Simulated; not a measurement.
## Geometry relaxation, with input and output: TaO2 (part 1 of 2)

The run: geometry relaxation of TaO2 (P-3m1, 6 atoms in the cell). Method and program: DFT PBE+D3(BJ), scalar-relativistic, plane waves, PAW, no spin polarisation.

The structure was made by a generator, so it may or may not be a known phase.

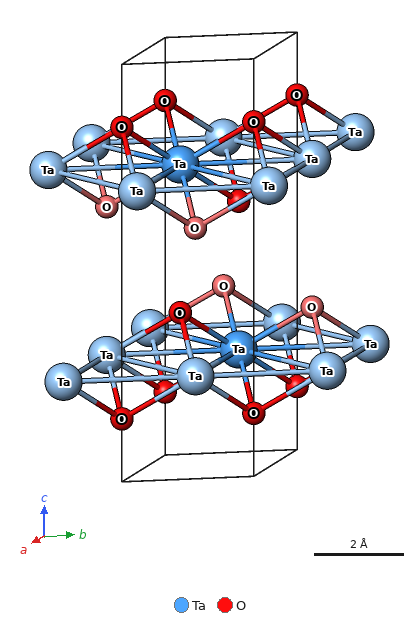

Figure 1. The structure as given in the input (ball-and-stick view of the cell of the calculation, seen slightly off an axis; neighbours outside the cell are drawn fainter). An atom can appear more than once, as a periodic image. Near neighbours in the periodic cell (some may lie outside the picture): Ta has 6 O at 2.07 to 2.08 Å and 6 Ta at 3.04 Å; O has 3 Ta at 2.07 to 2.08 Å.

Results in brief

| quantity | value |
| --- | --- |
| outcome | converged |
| space group (tolerance 0.01 Å) | P-3m1 (164) |
| electrons treated | 50 |
| free energy | −22139.4108 eV |
| Fermi energy | 11.833 eV |
| gap on the k-point mesh | none (metallic) |
| pressure | 0.01 GPa |
| final volume | 78.16 Å³ |
| largest force (length of the vector) at the end | 0.001 eV/Å |
| final cell | a = 3.032 Å, b = 3.032 Å, c = 9.818 Å, α = 90.00°, β = 90.00°, γ = 120.00° |
| hardware | 1 thread of Intel Xeon @ 2.50GHz (Skylake/Cascade Lake), 189 GiB of memory available, shared host |
| wall time | 2.5 min |
| peak memory | 0.47 GiB |

Remarks

Spin–orbit coupling is left out, which matters for Ta.

The input
```yaml
crystal:
  lattice:
    - [3.0446697694, 0.0, 0.0]
    - [-1.5223348847, 2.6367613664, 0.0]
    - [0.0, 0.0, 9.6681471672]
  atoms:
    - { symbol: Ta, position: [0.6666666667, 0.3333333333, 0.7344614903] }
    - { symbol: Ta, position: [0.3333333333, 0.6666666667, 0.2655385097] }
    - { symbol: O, position: [0.0, 0.0, 0.8491236621] }
    - { symbol: O, position: [0.3333333333, 0.6666666667, 0.620571438] }
    - { symbol: O, position: [0.0, 0.0, 0.1508763379] }
    - { symbol: O, position: [0.6666666667, 0.3333333333, 0.379428562] }
basis:
  ecutwfc: 420
kpoints:
  mp_grid: { grid: [12, 12, 4] }
hamiltonian:
  xc: pbe
  dispersion: d3bj
scf:
  occupations: { method: gaussian, width: 0.1 }
output:
  forces: true
  stress: true
  eigenvalues: true
relax:
  adjacent_minimum: "off"
  f_tol: 0.01
  max_steps: 80
  cell: { stress_tol: 0.05 }
```

Run as:
```bash
dft run input.yaml --threads 1 --pin off --max-ram 2560MiB --backend cpu --events-out ev --progress --plain --runs-dir out
```

What the program printed
```
Engine: dft, x86_64-unknown-linux-gnu
Pseudopotentials: kind: paw
Pseudopotential: Ta, paw, valence charge 13, recommended cutoff 420 eV (normal), Ta.paw
Pseudopotential: O, paw, valence charge 6, recommended cutoff 420 eV (normal), O.paw
Functional definition: PBE
  parameter kappa = 0.804
  parameter beta = 0.06672455060314922
  exchange = pbe_x(kappa = kappa, mu = beta*pi^2/3)
  correlation = pbe_c(beta = beta)
Crystal: 6 atoms, lattice volume = 77.617 Å³
Basis set: ecut = 420 eV, 1485 PW (Γ), exchange–correlation on 48×48×144 points (8 copies of the dense FFT grid, shifted against one another)
Bands: 31, of which v1, the nominal top of the filled ones, is band 25 counted from 1 (24 counted from 0)
Symmetry: 12 space group operations
Space group: P-3m1 (ITA 164), of the structure as read, at distance tolerance 4.3e-5 Å
k-points: 69 of 576
Non-local potential: Ta, projectors of the file, l = 0: 3, l = 1: 2, l = 2: 2, l = 3: 1
Non-local potential: O, projectors of the file, l = 0: 2, l = 1: 2, l = 2: 1
PAW form: soft (Blöchl's): semilocal exchange-correlation on the pseudo side does not see the compensation charge
PAW one-centre angular grid: Ta, 590 points (default); XC on 64 Gauss nodes
PAW one-centre angular grid: O, 110 points (default); XC on 64 Gauss nodes
Initial density: superposition of atomic densities (neutral atoms: chi_scale 0, normalization atom), corrected by the library's trained network
Initial wavefunctions: pseudopotential atomic-orbital guess
Functional: x = pbe(κ = 0.804, μ = 0.2195149727645171), c = pbe(β = 0.06672455060314922)
SCF iter   1: F=—  HF=-22139.406155 eV  |F-HF|=—  |Δ(HF+E_count)|=         —  Δρ=7.31e-3  dr2=2.70e-2  ethr=1.77e-3  ⟨swp⟩=6.5  Hψ=9527  notcnv=0
preconditioner: auto → LDOS  [metal: Δε(μ)=0.008 eV  Ē_g=11.056 eV  σ=0.100 eV  W_gap=0.04  n_scr=24 (ndim 8)  ℏωp=24.6 eV  f_vac=0.118  D(μ)=4.57/eV (n_scr^D=52)  β→1.0]
SCF iter   2: F=—  HF=-22139.404611 eV  |F-HF|=—  |Δ(HF+E_count)|=   1.54e-3  Δρ=3.82e-3  dr2=6.36e-3  ethr=5.40e-5  ⟨swp⟩=2.0  Hψ=3864  notcnv=0  defer=55
SCF iter   3: F=—  HF=-22139.402673 eV  |F-HF|=—  |Δ(HF+E_count)|=   1.94e-3  Δρ=5.90e-4  dr2=2.79e-4  ethr=1.27e-5  ⟨swp⟩=2.0  Hψ=3255  notcnv=0  defer=55
SCF iter   4: F=—  HF=-22139.402720 eV  |F-HF|=—  |Δ(HF+E_count)|=   4.69e-5  Δρ=1.11e-4  dr2=1.42e-5  ethr=5.58e-7  ⟨swp⟩=2.0  Hψ=2984  notcnv=0  defer=55
SCF iter   5: F=—  HF=-22139.402654 eV  |F-HF|=—  |Δ(HF+E_count)|=   6.63e-5  Δρ=2.64e-5  dr2=4.70e-7  ethr=2.84e-8  ⟨swp⟩=2.0  Hψ=3250  notcnv=0  defer=55
SCF iter   6: F=-22139.402654 eV  HF=-22139.402654 eV  |F-HF|=6.41e-8  |Δ(HF+E_count)|=   3.65e-9  Δρ=1.16e-5  dr2=9.44e-8  ethr=2.00e-10  ⟨swp⟩=11.1  Hψ=10709  notcnv=0
SCF 1 converged in 6 iterations: F = -22139.402654 eV  dr2 = 9.44e-8
  greatest PAW one-centre occupation: 0.999 electrons in one spin orbital (limit 2), on the Ta atom at site 1 (counted from 0), in its partial waves of l = 0
relax step   1: F+E_penalty+E_count = -22139.40265363 eV  Δ(F+E_penalty+E_count) = +0.000e0 eV  max|allowed force component| = 1.046e-1 eV/Å  Δτ_max = 0.0000 Å  P = +0.193 GPa  Ω = 77.617 Å³  (6 SCF iters, dr2 threshold 1.00e-7 eV, accepted)
Crystal: 6 atoms, lattice volume = 77.656 Å³
Basis set: ecut = 420 eV, 1509 PW (Γ), exchange–correlation on 48×48×144 points (8 copies of the dense FFT grid, shifted against one another)
Initial density: handed on by an earlier stage of this run
Initial wavefunctions: those handed on with the density
iter 1 solved again at ethr=2.90e-4 eV; its pass at ethr=3.10e-3 eV (dr2=1.45e-1 eV) is discarded
SCF iter   1: F=—  HF=-22139.422436 eV  |F-HF|=—  |Δ(HF+E_count)|=         —  Δρ=1.52e-2  dr2=1.54e-1  ethr=2.90e-4  ⟨swp⟩=1.1  Hψ=12546  notcnv=0
preconditioner: auto → LDOS  [metal: Δε(μ)=0.014 eV  Ē_g=11.064 eV  σ=0.100 eV  W_gap=0.08  n_scr=24 (ndim 8)  ℏωp=24.6 eV  f_vac=0.121  D(μ)=4.27/eV (n_scr^D=50)  β→1.0]
SCF iter   2: F=—  HF=-22139.409869 eV  |F-HF|=—  |Δ(HF+E_count)|=   1.26e-2  Δρ=5.40e-3  dr2=1.82e-2  ethr=2.90e-4  ⟨swp⟩=2.2  Hψ=4170  notcnv=0  defer=1
SCF iter   3: F=—  HF=-22139.404571 eV  |F-HF|=—  |Δ(HF+E_count)|=   5.30e-3  Δρ=1.46e-3  dr2=4.87e-3  ethr=3.64e-5  ⟨swp⟩=2.0  Hψ=3832  notcnv=0  defer=1
SCF iter   4: F=—  HF=-22139.403623 eV  |F-HF|=—  |Δ(HF+E_count)|=   9.48e-4  Δρ=7.49e-4  dr2=1.05e-3  ethr=9.75e-6  ⟨swp⟩=2.6  Hψ=3667  notcnv=0  defer=1
SCF iter   5: F=—  HF=-22139.403458 eV  |F-HF|=—  |Δ(HF+E_count)|=   1.65e-4  Δρ=1.80e-4  dr2=5.18e-5  ethr=2.10e-6  ⟨swp⟩=2.1  Hψ=2747  notcnv=0  defer=1
SCF iter   6: F=—  HF=-22139.403360 eV  |F-HF|=—  |Δ(HF+E_count)|=   9.71e-5  Δρ=3.12e-5  dr2=1.27e-6  ethr=1.04e-7  ⟨swp⟩=2.2  Hψ=3799  notcnv=0  defer=1
SCF iter   7: F=-22139.403361 eV  HF=-22139.403361 eV  |F-HF|=2.08e-9  |Δ(HF+E_count)|=   4.66e-7  Δρ=9.44e-6  dr2=5.97e-8  ethr=1.20e-9  ⟨swp⟩=8.8  Hψ=10437  notcnv=0
SCF 2 converged in 7 iterations: F = -22139.403361 eV  dr2 = 5.97e-8
relax step   2: F+E_penalty+E_count = -22139.40336090 eV  Δ(F+E_penalty+E_count) = -7.073e-4 eV  max|allowed force component| = 8.209e-2 eV/Å  Δτ_max = 0.0868 Å  P = +0.280 GPa  Ω = 77.656 Å³  energy of the carried Pulay correction = -1.613e-4 eV  (7 SCF iters, dr2 threshold 6.00e-7 eV, accepted)
Crystal: 6 atoms, lattice volume = 77.802 Å³
iter 1 solved again at ethr=9.22e-5 eV; its pass at ethr=3.10e-3 eV (dr2=4.61e-2 eV) is discarded
SCF iter   1: F=—  HF=-22139.415338 eV  |F-HF|=—  |Δ(HF+E_count)|=         —  Δρ=8.93e-3  dr2=4.92e-2  ethr=9.22e-5  ⟨swp⟩=1.2  Hψ=11594  notcnv=0
preconditioner: auto → LDOS  [metal: Δε(μ)=0.001 eV  Ē_g=11.094 eV  σ=0.100 eV  W_gap=0.01  n_scr=24 (ndim 8)  ℏωp=24.5 eV  f_vac=0.118  D(μ)=4.10/eV (n_scr^D=50)  β→1.0]
SCF iter   2: F=—  HF=-22139.411539 eV  |F-HF|=—  |Δ(HF+E_count)|=   3.80e-3  Δρ=3.16e-3  dr2=5.96e-3  ethr=9.22e-5  ⟨swp⟩=2.1  Hψ=4131  notcnv=0
SCF iter   3: F=—  HF=-22139.409647 eV  |F-HF|=—  |Δ(HF+E_count)|=   1.89e-3  Δρ=8.01e-4  dr2=1.40e-3  ethr=1.19e-5  ⟨swp⟩=2.0  Hψ=3743  notcnv=0
SCF iter   4: F=—  HF=-22139.409365 eV  |F-HF|=—  |Δ(HF+E_count)|=   2.82e-4  Δρ=3.66e-4  dr2=2.64e-4  ethr=2.80e-6  ⟨swp⟩=2.5  Hψ=3598  notcnv=0
SCF iter   5: F=—  HF=-22139.409241 eV  |F-HF|=—  |Δ(HF+E_count)|=   1.24e-4  Δρ=9.93e-5  dr2=1.19e-5  ethr=5.28e-7  ⟨swp⟩=2.1  Hψ=2710  notcnv=0
SCF iter   6: F=-22139.409238 eV  HF=-22139.409238 eV  |F-HF|=3.66e-8  |Δ(HF+E_count)|=   2.60e-6  Δρ=1.66e-5  dr2=2.39e-7  ethr=8.42e-10  ⟨swp⟩=7.4  Hψ=12330  notcnv=0
SCF 3 converged in 6 iterations: F = -22139.409238 eV  dr2 = 2.39e-7
relax step   3: F+E_penalty+E_count = -22139.40923808 eV  Δ(F+E_penalty+E_count) = -5.877e-3 eV  max|allowed force component| = 9.600e-3 eV/Å  Δτ_max = 0.0519 Å  P = +0.106 GPa  Ω = 77.802 Å³  energy of the carried Pulay correction = -7.486e-4 eV  (6 SCF iters, dr2 threshold 4.21e-7 eV, accepted)
Crystal: 6 atoms, lattice volume = 77.939 Å³
iter 1 solved again at ethr=1.68e-7 eV; its pass at ethr=3.10e-3 eV (dr2=8.38e-5 eV) is discarded
SCF iter   1: F=—  HF=-22139.408871 eV  |F-HF|=—  |Δ(HF+E_count)|=         —  Δρ=4.10e-4  dr2=8.75e-5  ethr=1.68e-7  ⟨swp⟩=3.1  Hψ=12354  notcnv=0
preconditioner: auto → LDOS  [metal: Δε(μ)=0.002 eV  Ē_g=11.087 eV  σ=0.100 eV  W_gap=0.01  n_scr=24 (ndim 8)  ℏωp=24.5 eV  f_vac=0.119  D(μ)=4.11/eV (n_scr^D=50)  β→1.0]
SCF iter   2: F=—  HF=-22139.408784 eV  |F-HF|=—  |Δ(HF+E_count)|=   8.61e-5  Δρ=1.45e-4  dr2=1.19e-5  ethr=1.68e-7  ⟨swp⟩=2.0  Hψ=3709  notcnv=0
SCF iter   3: F=—  HF=-22139.408781 eV  |F-HF|=—  |Δ(HF+E_count)|=   3.94e-6  Δρ=4.02e-5  dr2=2.30e-6  ethr=2.39e-8  ⟨swp⟩=2.0  Hψ=3730  notcnv=0
SCF iter   4: F=—  HF=-22139.408780 eV  |F-HF|=—  |Δ(HF+E_count)|=   4.88e-7  Δρ=1.53e-5  dr2=3.72e-7  ethr=4.61e-9  ⟨swp⟩=2.8  Hψ=3833  notcnv=0
SCF iter   5: F=-22139.408780 eV  HF=-22139.408780 eV  |F-HF|=1.51e-8  |Δ(HF+E_count)|=   6.39e-8  Δρ=4.58e-6  dr2=1.93e-8  ethr=1.59e-10  ⟨swp⟩=6.4  Hψ=9644  notcnv=0
SCF 4 converged in 5 iterations: F = -22139.408780 eV  dr2 = 1.93e-8
relax step   4: F+E_penalty+E_count = -22139.40877998 eV  Δ(F+E_penalty+E_count) = +4.581e-4 eV  max|allowed force component| = 2.521e-3 eV/Å  Δτ_max = 0.0036 Å  P = +0.002 GPa  Ω = 77.939 Å³  energy of the carried Pulay correction = -1.301e-3 eV  (5 SCF iters, dr2 threshold 7.96e-8 eV, accepted)
Initial wavefunctions: pseudopotential atomic-orbital guess (no wavefunctions were taken with the density)
iter 1 solved again at ethr=3.47e-8 eV; its pass at ethr=3.10e-3 eV (dr2=1.74e-5 eV) is discarded
SCF iter   1: F=—  HF=-22139.410517 eV  |F-HF|=—  |Δ(HF+E_count)|=         —  Δρ=1.38e-4  dr2=1.21e-6  ethr=3.47e-8  ⟨swp⟩=4.2  Hψ=16661  notcnv=0
preconditioner: auto → LDOS  [metal: Δε(μ)=0.002 eV  Ē_g=11.086 eV  σ=0.100 eV  W_gap=0.01  n_scr=24 (ndim 8)  ℏωp=24.5 eV  f_vac=0.118  D(μ)=4.12/eV (n_scr^D=50)  β→1.0]
SCF iter   2: F=—  HF=-22139.410627 eV  |F-HF|=—  |Δ(HF+E_count)|=   1.10e-4  Δρ=2.18e-5  dr2=2.06e-7  ethr=2.42e-9  ⟨swp⟩=2.8  Hψ=3392  notcnv=0
SCF iter   3: F=—  HF=-22139.410627 eV  |F-HF|=—  |Δ(HF+E_count)|=   4.93e-8  Δρ=5.44e-6  dr2=9.86e-9  ethr=4.13e-10  ⟨swp⟩=2.0  Hψ=3297  notcnv=0
SCF iter   4: F=—  HF=-22139.410627 eV  |F-HF|=—  |Δ(HF+E_count)|=   1.56e-8  Δρ=7.31e-7  dr2=3.65e-10  ethr=1.97e-11  ⟨swp⟩=2.0  Hψ=3316  notcnv=0
SCF iter   5: F=-22139.410627 eV  HF=-22139.410627 eV  |F-HF|=3.64e-12  |Δ(HF+E_count)|=  2.73e-10  Δρ=1.79e-7  dr2=2.68e-11  ethr=1.00e-12  ⟨swp⟩=7.4  Hψ=9789  notcnv=0
SCF 5 converged in 5 iterations: F = -22139.410627 eV  dr2 = 2.68e-11
relax step   5: F+E_penalty+E_count = -22139.41062708 eV  Δ(F+E_penalty+E_count) = -1.847e-3 eV  max|allowed force component| = 2.800e-3 eV/Å  Δτ_max = 0.0000 Å  P = +0.038 GPa  Ω = 77.939 Å³  stress off target by 1.58e-1 GPa  SCF on the basis re-selected at this cell (its energy is not comparable with the rows above)  (5 SCF iters)
basis re-selected at this cell: Δ(F+E_penalty+E_count) = -1.847e-3 eV, ΔP = +0.037 GPa vs the last step (what re-selecting the basis moved, of the pressure what is left beyond the Pulay correction that the steps carried, after the strain that the cell walked since its last selection, with what the two solves' SCF thresholds leave and, on support functions, any second-order correction that the steps lacked; it is no measure of the basis error at this ecutwfc). This SCF's stress stands 1.58e-1 GPa from its target on what of the cell is left free (relax.cell.stress_tol is 5.00e-2 GPa) and its largest allowed force component is 2.80e-3 eV/Å (relax.f_tol is 1.00e-2 eV/Å): not within both, so this SCF does not close the relaxation
Crystal: 6 atoms, lattice volume = 78.128 Å³
iter 1 solved again at ethr=9.43e-8 eV; its pass at ethr=3.10e-3 eV (dr2=4.71e-5 eV) is discarded
SCF iter   1: F=—  HF=-22139.410063 eV  |F-HF|=—  |Δ(HF+E_count)|=         —  Δρ=4.19e-4  dr2=5.34e-5  ethr=9.43e-8  ⟨swp⟩=3.1  Hψ=13505  notcnv=0
preconditioner: auto → LDOS  [metal: Δε(μ)=0.002 eV  Ē_g=11.092 eV  σ=0.100 eV  W_gap=0.01  n_scr=24 (ndim 8)  ℏωp=24.5 eV  f_vac=0.121  D(μ)=4.12/eV (n_scr^D=50)  β→1.0]
SCF iter   2: F=—  HF=-22139.409983 eV  |F-HF|=—  |Δ(HF+E_count)|=   7.98e-5  Δρ=8.84e-5  dr2=3.90e-6  ethr=9.43e-8  ⟨swp⟩=2.0  Hψ=3116  notcnv=0
SCF iter   3: F=—  HF=-22139.409982 eV  |F-HF|=—  |Δ(HF+E_count)|=   7.25e-7  Δρ=3.20e-5  dr2=6.74e-7  ethr=7.79e-9  ⟨swp⟩=2.0  Hψ=3727  notcnv=0
SCF iter   4: F=—  HF=-22139.409982 eV  |F-HF|=—  |Δ(HF+E_count)|=   3.97e-8  Δρ=1.62e-5  dr2=1.22e-7  ethr=1.35e-9  ⟨swp⟩=2.3  Hψ=3678  notcnv=0
SCF iter   5: F=-22139.409982 eV  HF=-22139.409982 eV  |F-HF|=1.05e-8  |Δ(HF+E_count)|=   1.77e-8  Δρ=4.47e-6  dr2=1.38e-8  ethr=1.24e-10  ⟨swp⟩=6.1  Hψ=8934  notcnv=0
SCF 6 converged in 5 iterations: F = -22139.409982 eV  dr2 = 1.38e-8
relax step   6: F+E_penalty+E_count = -22139.40998211 eV  Δ(F+E_penalty+E_count) = +6.450e-4 eV  max|allowed force component| = 1.805e-2 eV/Å  Δτ_max = 0.0038 Å  P = +0.136 GPa  Ω = 78.128 Å³  energy of the carried Pulay correction = -7.537e-4 eV  (5 SCF iters, dr2 threshold 6.22e-8 eV, accepted)
Crystal: 6 atoms, lattice volume = 78.156 Å³
iter 1 solved again at ethr=2.00e-8 eV; its pass at ethr=3.10e-3 eV (dr2=1.00e-5 eV) is discarded
SCF iter   1: F=—  HF=-22139.409974 eV  |F-HF|=—  |Δ(HF+E_count)|=         —  Δρ=1.11e-4  dr2=8.66e-6  ethr=2.00e-8  ⟨swp⟩=2.8  Hψ=11757  notcnv=0
preconditioner: auto → LDOS  [metal: Δε(μ)=0.002 eV  Ē_g=11.086 eV  σ=0.100 eV  W_gap=0.01  n_scr=24 (ndim 8)  ℏωp=24.5 eV  f_vac=0.120  D(μ)=4.12/eV (n_scr^D=50)  β→1.0]
SCF iter   2: F=—  HF=-22139.409889 eV  |F-HF|=—  |Δ(HF+E_count)|=   8.53e-5  Δρ=6.23e-5  dr2=1.64e-6  ethr=1.73e-8  ⟨swp⟩=2.0  Hψ=3315  notcnv=0
SCF iter   3: F=—  HF=-22139.409889 eV  |F-HF|=—  |Δ(HF+E_count)|=   3.59e-7  Δρ=9.09e-6  dr2=1.05e-7  ethr=3.29e-9  ⟨swp⟩=2.0  Hψ=3290  notcnv=0
SCF iter   4: F=-22139.409888 eV  HF=-22139.409888 eV  |F-HF|=7.39e-9  |Δ(HF+E_count)|=   2.04e-9  Δρ=2.61e-6  dr2=9.59e-9  ethr=1.01e-10  ⟨swp⟩=5.1  Hψ=7764  notcnv=0
SCF 7 converged in 4 iterations: F = -22139.409888 eV  dr2 = 9.59e-9
relax step   7: F+E_penalty+E_count = -22139.40988849 eV  Δ(F+E_penalty+E_count) = +9.361e-5 eV  max|allowed force component| = 7.489e-4 eV/Å  Δτ_max = 0.0003 Å  P = +0.003 GPa  Ω = 78.156 Å³  energy of the carried Pulay correction = -8.714e-4 eV  (4 SCF iters, dr2 threshold 5.06e-8 eV, accepted)
iter 1 solved again at ethr=3.15e-8 eV; its pass at ethr=3.10e-3 eV (dr2=1.57e-5 eV) is discarded
SCF iter   1: F=—  HF=-22139.410883 eV  |F-HF|=—  |Δ(HF+E_count)|=         —  Δρ=3.33e-5  dr2=1.24e-7  ethr=3.15e-8  ⟨swp⟩=4.3  Hψ=16684  notcnv=0
SCF iter   2: F=—  HF=-22139.410804 eV  |F-HF|=—  |Δ(HF+E_count)|=   7.90e-5  Δρ=1.05e-5  dr2=5.04e-8  ethr=2.49e-10  ⟨swp⟩=3.0  Hψ=4310  notcnv=0
SCF iter   3: F=—  HF=-22139.410804 eV  |F-HF|=—  |Δ(HF+E_count)|=   3.02e-9  Δρ=1.90e-6  dr2=1.18e-9  ethr=1.01e-10  ⟨swp⟩=2.0  Hψ=3281  notcnv=0
SCF iter   4: F=—  HF=-22139.410804 eV  |F-HF|=—  |Δ(HF+E_count)|=   4.17e-9  Δρ=4.42e-7  dr2=1.38e-10  ethr=2.37e-12  ⟨swp⟩=2.0  Hψ=3325  notcnv=0
SCF iter   5: F=-22139.410804 eV  HF=-22139.410804 eV  |F-HF|=3.64e-12  |Δ(HF+E_count)|=  2.18e-11  Δρ=7.38e-8  dr2=6.45e-12  ethr=1.00e-12  ⟨swp⟩=6.8  Hψ=9116  notcnv=0
SCF 8 converged in 5 iterations: F = -22139.410804 eV  dr2 = 6.45e-12
relax step   8: F+E_penalty+E_count = -22139.41080404 eV  Δ(F+E_penalty+E_count) = -9.156e-4 eV  max|allowed force component| = 6.860e-4 eV/Å  Δτ_max = 0.0000 Å  P = +0.011 GPa  Ω = 78.156 Å³  stress off target by 3.53e-2 GPa  SCF on the basis re-selected at this cell (its energy is not comparable with the rows above)  (5 SCF iters)
```
